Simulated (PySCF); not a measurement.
System: C5H9O2P.

Input

```
{"job": {"kind": "uv", "xc": "wB97X-D", "basis": "def2-SVPD", "nstates": 8, "ntriplets": 3}, "charge": 0, "multiplicity": 1}
C      2.038863    -1.204832     0.690913
C      1.847954     0.068499     0.397939
C      0.851769     0.549559    -0.582803
C     -0.068488     1.741043    -0.151879
P     -0.920231     0.177783    -0.482748
O     -1.797825    -0.030770    -1.645511
C     -1.466195    -0.712493     1.048863
O     -2.821185    -0.449335     1.236133
H      1.455242    -1.979060     0.217891
H      2.783178    -1.524519     1.399426
H      2.438897     0.839804     0.877780
H      1.232732     0.639905    -1.597516
H     -0.180049     2.544712    -0.867806
H      0.073388     2.087242     0.861950
H     -0.923641    -0.348954     1.921013
H     -1.272348    -1.788479     0.919709
H     -3.279057    -0.598075     0.396199
```

Run with:

```sh
OMP_NUM_THREADS=1 python probes_run.py task.json out
```

Geometry: GFN2-xTB.

The calculation used wB97X-D/def2-SVPD, SCF density, gas phase in PySCF.

What will maps of the electron density and electron localisation function show?

Answer. C–P (1.81 Å): ρ at the midpoint is about 1.1 e/Å³; the ELF peaks at about 0.85 between the atoms: a shared electron pair.
C–C (1.48 Å): ρ is about 1.8 e/Å³ halfway; the ELF peaks at about 0.95 between the atoms (localised, covalent bonding).

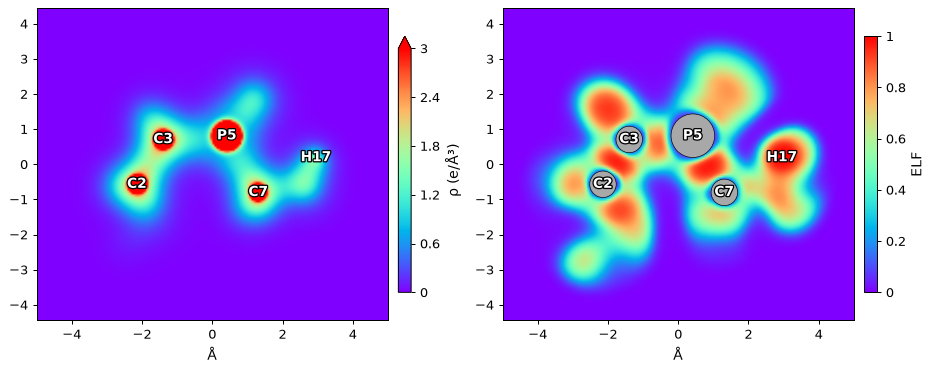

Computed electron density and electron localisation function on the plane of atoms C2, C3 and P5, in this order. Grey discs cover the atomic cores in the ELF map. 

Time and hardware: the TDDFT wB97X-D/def2-SVPD run behind this (17 atoms in its input) needed 59 s on one thread of Arm Neoverse V2, with a peak memory of 1.1 GiB. The host was shared, so the time is rough.
